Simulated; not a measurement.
# The band structure of 1T-MnSe₂ under Y₂CO₂ MXene by spin

1T-MnSe₂ under Y₂CO₂ MXene, with a = 3.518 Å in the plane. An LDA+U calculation by the program (a plane-wave cutoff of 420 eV and 18 × 18 × 1 k-points). The cell of 8 atoms carries a moment of 1.26 μB. Zero is the Fermi level, the same for both spins.

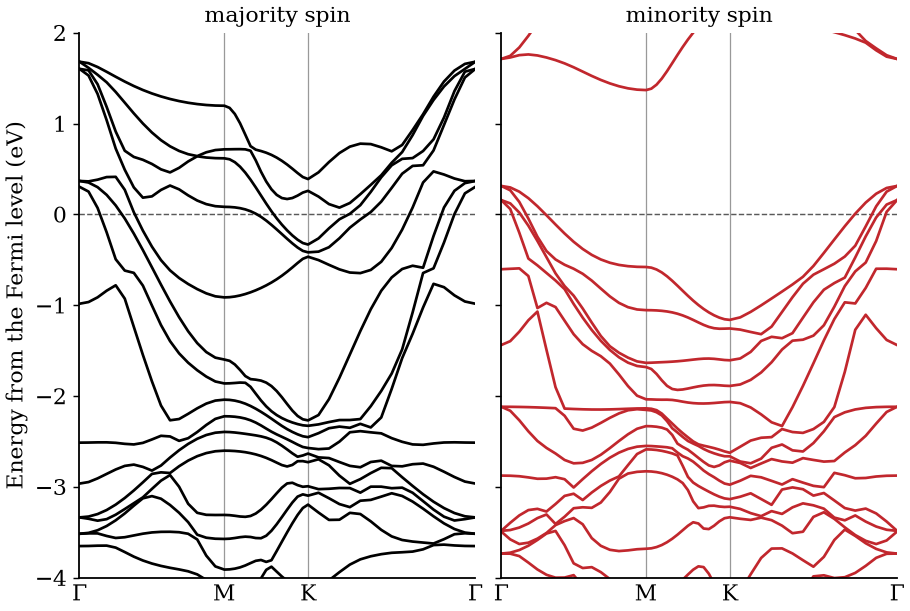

Five majority bands cross the Fermi level. Four minority bands cross the Fermi level. The bands are those of this one magnetic state; whether another order of the moments lies lower isn't tested here. The run leaves out spin–orbit coupling, which splits some of these bands by up to a few tenths of an eV.

Measured cost: 2.4 min on 4 threads of Arm Neoverse V2, shared host (SCF, bands and DOS, LDA+U, spin-polarised, Y2MnCSe2O2, 8 atoms, k-mesh 18×18×1, cutoff 420 eV).
